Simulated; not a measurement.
# Rings in amorphous Si₃Ge

Amorphous Si₃Ge at 3.02 g/cm³. 72 atoms were held at 3500 K as a melt, then quenched to 300 K at 20 K/ps, with Tersoff's potential (1989), then annealed at 800 K for 20 ps. After that cell and atoms were relaxed with PBE.

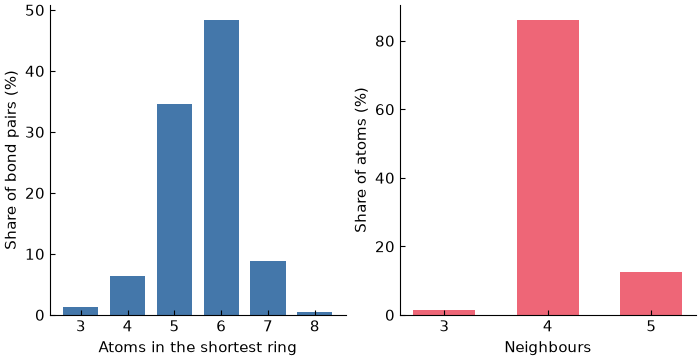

For every two bonds that meet at an atom, the left panel takes the smallest closed loop of bonds that runs through both. In crystalline silicon, germanium and diamond this is always a ring of six. Here 48 % of the pairs close in six atoms, 35 % in five and 9 % in seven. 86 % of the atoms have four neighbours, 12 % five and 1 % three. Odd rings can't occur in a diamond lattice, so they measure how far the network is from a crystal.

Unless a measurement is named, the values are calculated.

Run time: 5.7 min on 4 threads of Arm Neoverse V1, shared host (cell relaxation, PBE, Si3Ge, 72 atoms, k-mesh 1×1×1, cutoff 420 eV).
